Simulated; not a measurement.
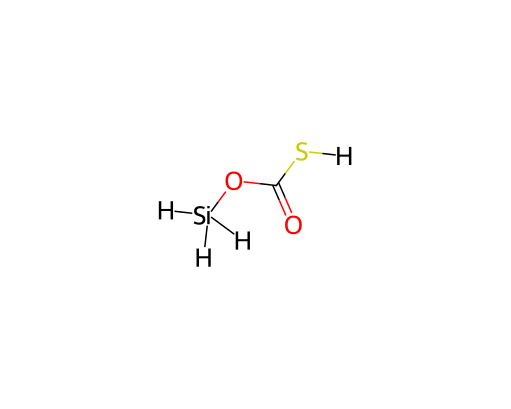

Structural formula above. Computed geometry: PBE0-D4/def2-TZVP optimisation. No frequency run is at hand to confirm it as a minimum.

What does the molecule look like in three dimensions?

It has 9 atoms: 1 carbon, 4 hydrogen, 2 oxygen, 1 sulfur and 1 silicon (CH₄O₂SSi). Its SMILES string is `O=C(S)O[SiH3]`. It has no ring. Among its groups: Si–H bond, Si–O bond. This geometry has Cs symmetry. Coordination: 1 C trigonal planar; 1 S bent; 1 O bent; 1 Si tetrahedral.

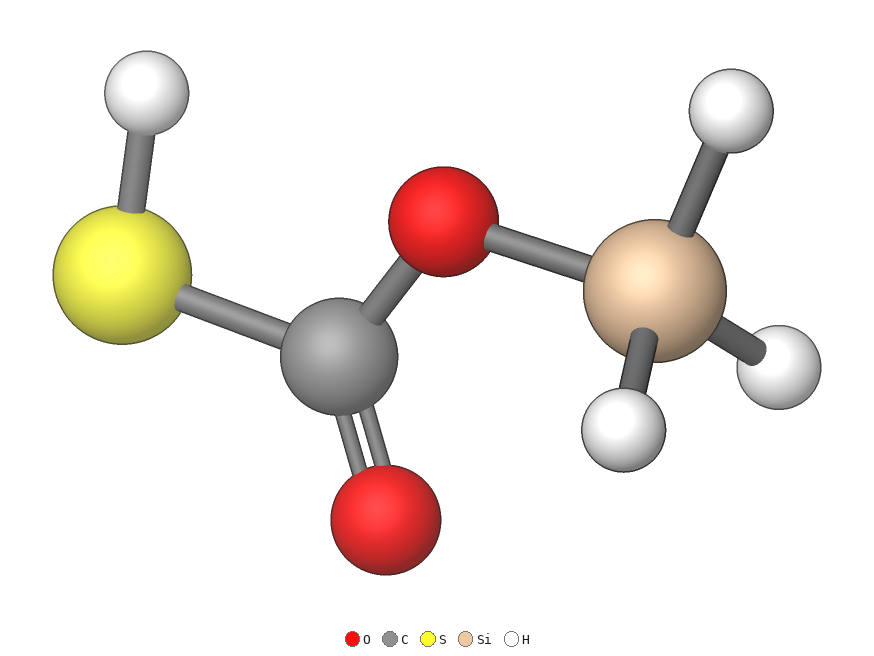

Cost: a run of the PBE0-D4/def2-TZVP relaxation behind this (9 atoms in its input) took 23 s on 4 threads of Arm Neoverse V2. The host was shared with other jobs. The program was a development build.
